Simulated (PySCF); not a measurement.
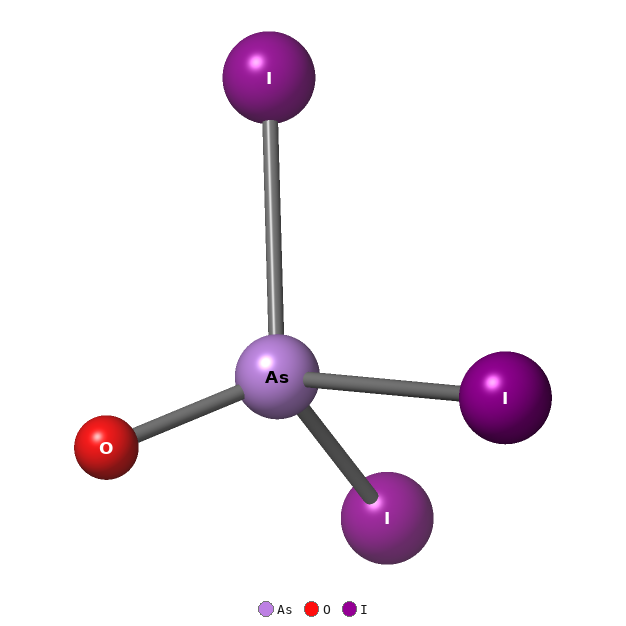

The picture shows a molecular structure as a ball-and-stick model. Every bond is drawn as one stick, whatever its order.

> Count the atoms of each element.

AsI₃O, 5 atoms: 1 arsenic, 3 iodine and 1 oxygen.

> What is the point group of this geometry?

C3v.

> How many sets of symmetry-equivalent atoms are there?

3: 1 As, 1 O, 3 I.

> How many bonds of each kind are drawn?

3 As–I, 1 As–O. Sticks follow a distance rule.

The parts below concern this one geometry. Atoms keep their numbers from picture to picture. The geometry was computed by an optimisation with PBE0/def2-SVP with core potentials.

Shape

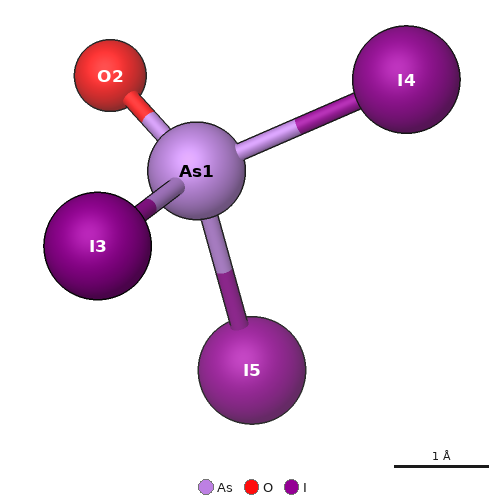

Numbered structure.

> How are the neighbours of atom 1 arranged?

As1 has 4 neighbours (O2 at 1.61, I3 at 2.54, I4 at 2.54, I5 at 2.54 Å); the arrangement is tetrahedral.

Electronic properties

Method: RKS-based PBE0, As def2-SVP, O def2-SVP, I def2-SVP with ECP28; scalar-relativistic core potentials; density fitting (PySCF 2.14.0).

> Give the ideal-gas entropy at 298 K (rigid rotor, harmonic) at this level.

407.5 J/(mol K).

> Estimate the harmonic zero-point energy.

14.2 kJ/mol.

> What is the HOMO–LUMO gap?

3.69 eV.

> What is the dipole moment?

2.91 D.

Vibrations

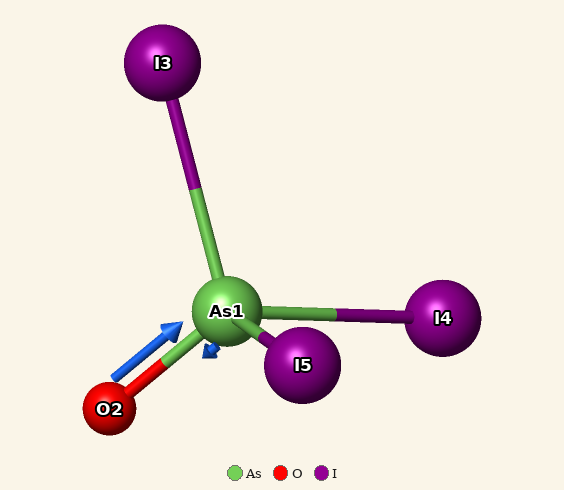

The arrows show one normal mode. Harmonic vibrations computed with RKS-based PBE0, As def2-SVP, O def2-SVP, I def2-SVP with ECP28; scalar-relativistic core potentials; density fitting (PySCF 2.14.0) at a stationary point of the same level.

> What kind of motion is it?

Mostly As–O stretching.

> Estimate its harmonic wavenumber.

1021 cm⁻¹, symmetry a1 in C3v, infrared intensity 65 km/mol; it is mode 9 of 9 counted from the lowest.

Charges

The questions are on atomic polar tensor charges. Level of theory: RKS-based PBE0, As def2-SVP, O def2-SVP, I def2-SVP with ECP28; scalar-relativistic core potentials; density fitting (PySCF 2.14.0).

Give the atomic polar tensor charges atom by atom.

```
atom  value (e)
 As1       1.80
  O2      −0.71
  I3      −0.36
  I4      −0.36
  I5      −0.36
```

Thermal motion

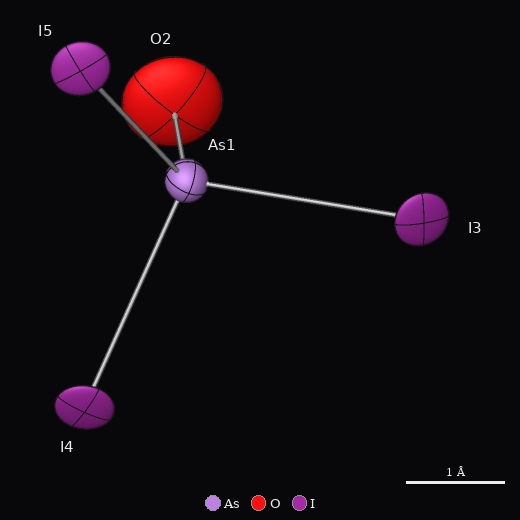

Displacement ellipsoids at the 50 % level, enlarged 2 times, from the internal vibrations of the free molecule (harmonic, no overall translation or rotation; no half-axis is drawn under 0.075 Å). Vibrations computed with RKS-based PBE0, As def2-SVP, O def2-SVP, I def2-SVP with ECP28; scalar-relativistic core potentials; density fitting (PySCF 2.14.0). Temperature: 600 K.

> Which atom has the largest mean-square displacement?

O2, with U_eq = 0.0213 Å².

List U_eq and the three principal root-mean-square amplitudes for each kind of atom.

```tsv
atom	U_eq (Å²)	rms amplitudes (Å)
As1	0.0058	0.072, 0.072, 0.083
O2	0.0213	0.089, 0.167, 0.167
I3, I4, I5	0.0065	0.025, 0.093, 0.100
```

Run times: of two timed runs behind this (inputs of 5 atoms), the shorter took 70 s of wall time and the longer 2.7 min, on 4 threads of Arm Neoverse V1 (where recorded). Some hosts were shared, so the times are rough.
